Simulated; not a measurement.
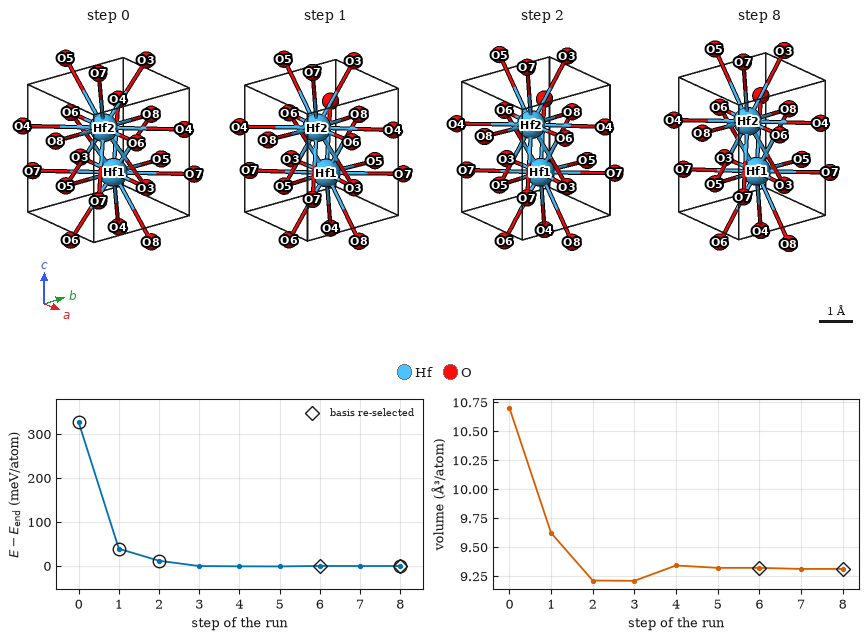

Frames of a relaxation of a crystal of HfO3 (built on the Ni3Sn (D0_19)_194 type) (coarse preliminary run), marked on the history of the run. A ball-and-stick model of the cell of the calculation, seen slightly off an axis.

Case: Ni3Sn (D0_19) type (P6_3/mmc, No. 194).

Method: DFT PBE, scalar-relativistic, plane waves, PAW. Set-up: plane-wave cutoff 420 eV; k-point mesh 6 × 6 × 4; occupations gaussian; smearing width 0.1 eV; no spin polarisation; cell and atoms relaxed; force threshold 0.04 eV/Å; at most 70 steps.

Q: What happens along the run?

A: Over 6 accepted moves (8 points after the start) the energy falls by 327 meV per atom. Largest force component: 2.3 eV/Å at the start, 0.007 eV/Å at the end. Pressure: −25.13 GPa at the start and 0.04 GPa at the end. At 2 points the geometry stayed and the basis and grid were re-selected for the new cell (energy shift of 1.1 meV per atom at most each time). The largest moves relative to the cell, 0.069 Å, are those of O3, O4, O5, O6, O7 and O8. O3 goes along [−1 −2 0]. Hf stays in place. The drawn cell changes as follows: a = b 4.976 → 4.516 Å (−9.2 %), c 3.994 → 4.218 Å (+5.6 %); the volume changes by −13.0 %. Among the contacts that change: Hf1–O3 2.488 → 2.259 Å, Hf1–Hf2 3.498 → 3.354 Å, Hf1–O4 2.458 → 2.443 Å. Bond angles that change, for instance: Hf2–O7–Hf2 108.7° → 119.4°, Hf1–O7–Hf1 179.9° → 176.4°. The space group stays P6_3/mmc (No. 194). Energy changes below include the shifts from bases selected anew. From step 0 to 1: O atoms move most (0.12 Å), volume −10.1 %, energy −288 meV per atom. From step 1 to 2: volume −4.3 %, energy −27.3 meV per atom. From step 2 to 8: O atoms move most (0.04 Å), volume +1.1 %, energy −12.0 meV per atom.

| step | E − E(0), meV/atom | largest force component, eV/Å | pressure, GPa | volume, Å³/atom | note |
| --- | --- | --- | --- | --- | --- |
| 0 | 0.00 | 2.3141 | -25.13 | 10.702 |  |
| 1 | -287.68 | 0.0957 | -4.29 | 9.624 |  |
| 2 | -314.98 | 0.7232 | 4.96 | 9.214 |  |
| 3 | -327.05 | 0.1177 | 3.13 | 9.211 |  |
| 4 | -327.69 | 0.0375 | -0.45 | 9.344 |  |
| 5 | -327.88 | 0.0072 | -0.02 | 9.323 |  |
| 6 | -326.82 | 0.0090 | -0.29 | 9.323 | same geometry, new basis |
| 7 | -327.02 | 0.0069 | 0.05 | 9.314 |  |
| 8 | -327.01 | 0.0070 | 0.04 | 9.314 | same geometry, new basis |

Limits of the set-up: the k-point mesh may be coarse for a cell with partly filled bands.

Run time: the PBE cell relaxation behind this (8 atoms in its input) took 59 s (wall time) on one thread of Arm Neoverse V1, with a peak memory of 0.39 GiB. The command was `dft run input.yaml --threads 1 --pin off --max-ram 2560MiB --backend cpu --events-out ev --progress --plain --runs-dir out`. The host was shared with other jobs. The program was a development build.
